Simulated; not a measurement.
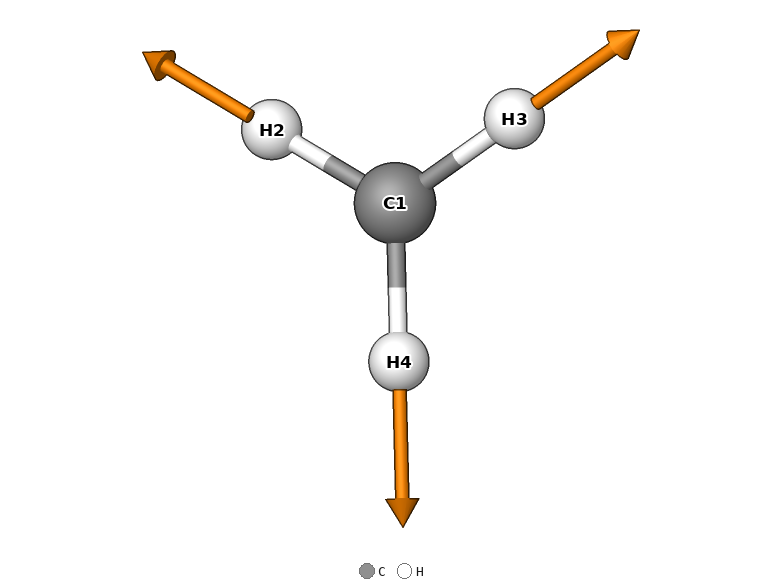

The arrows show one normal mode. The species is neutral and a spin doublet. Harmonic vibrations computed with UKS PBE0-D4/def2-TZVP at a stationary point of the same level.

Q: Describe the motion.

A: Mostly in-phase stretching of 3 C–H bonds.

Q: Estimate its harmonic wavenumber.

A: 3128 cm⁻¹; it is mode 4 of 6 counted from the lowest.

The PBE0-D4/def2-TZVP vibrational analysis behind this (4 atoms in its input) took 1.3 s on 4 threads of virtual AMD Turin. The host was shared, and the program was a development build.
